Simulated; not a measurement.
# States layer by layer in Na/Fe(100)

The density of states of Na/Fe(100), projected onto the atoms of each layer (PBE, 5 × 5 k-points in the plane). Symbols along the top name the layers, the dashed line is the Fermi level. The brightest or darkest 1 % of values share one colour.

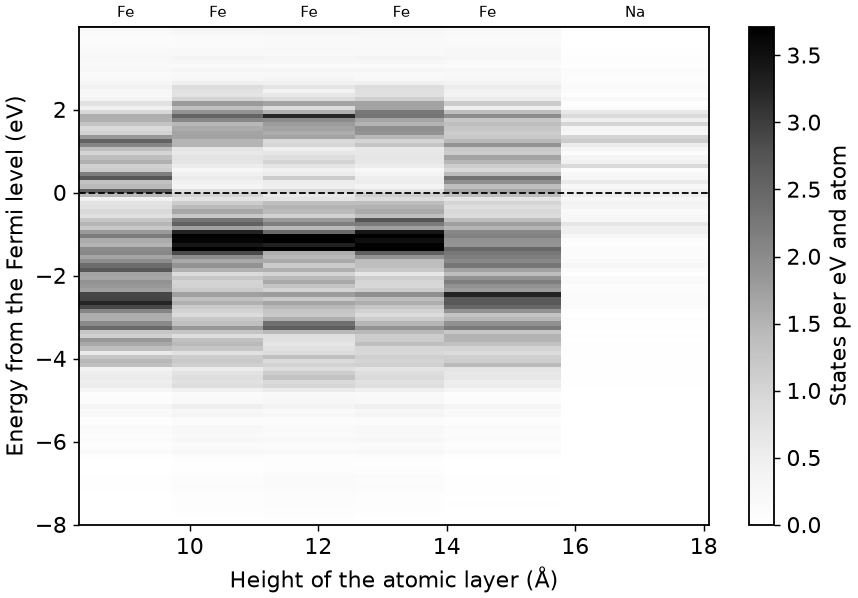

Within 1 eV of the Fermi level the Fe layers at 9.0 and 14.6 Å have the most states, 1.37 per eV and atom, and the Na layer at 16.9 Å (one atom a cell, where full layers have four) the fewest, 0.37. There is one Na atom to 32.9 Å² of surface. Na sits on the upper face alone, in hollows; whether it would rather sit elsewhere isn't told here. The lower face is bare.

Unless a measurement is named, the values are calculated.

The run (relaxation of atoms and DOS, PBE, spin-polarised, NaFe20, 21 atoms, k-mesh 5×5×1, cutoff 420 eV) took 11 min on 4 threads of Arm Neoverse V1, shared host.
